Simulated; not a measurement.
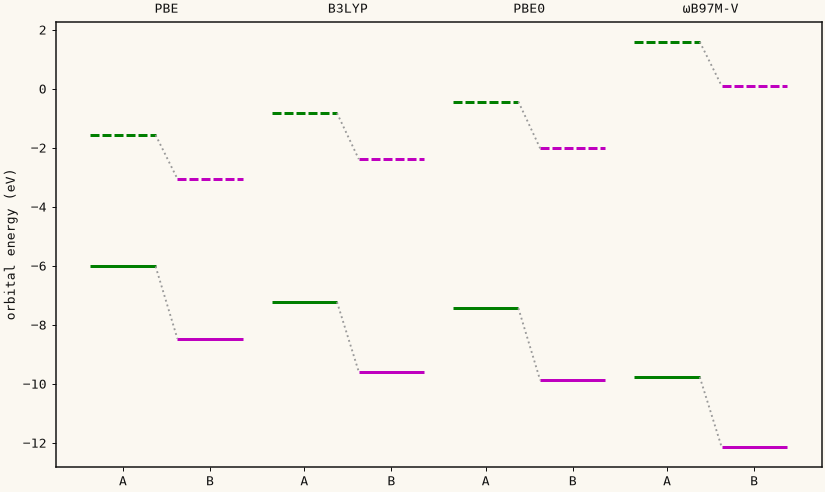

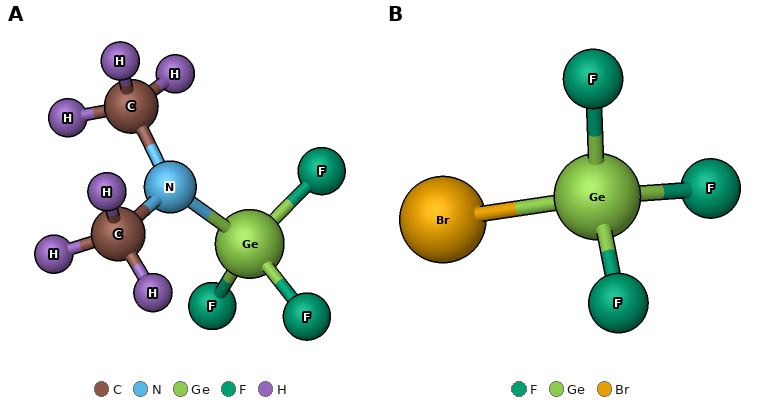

One change: A, C₂H₆F₃GeN (SMILES C[N](C)[Ge]([F])([F])[F]), becomes B, GeBrF₃ (SMILES [F][Ge]([F])([F])[Br]). C₂H₆N (bound through N) on Ge is replaced by Br. HOMO (solid) and LUMO (dashed) computed in def2-TZVPP at PBE0-D4/def2-TZVP geometries, both minima by their frequencies, gas phase. Empty levels above zero depend strongly on the basis.

Question: What does the change do to HOMO and LUMO?

Answer: PBE: the HOMO falls by 2.45 eV, the LUMO falls by 1.48 eV, and the separation goes from 4.45 to 5.42 eV. B3LYP: the HOMO falls by 2.36 eV, the LUMO falls by 1.56 eV, and the separation goes from 6.40 to 7.21 eV. PBE0: the HOMO falls by 2.44 eV, the LUMO falls by 1.58 eV, and the separation goes from 7.00 to 7.86 eV. ωB97M-V: the HOMO falls by 2.36 eV, the LUMO falls by 1.49 eV, and the separation goes from 11.36 to 12.24 eV.

Question: Do the functionals agree on the effect?

Answer: They agree on the direction for both levels; the HOMO shift lies between −2.45 and −2.36 eV and the LUMO shift between −1.58 and −1.48 eV, while the separations themselves differ by up to 6.9 eV between functionals.
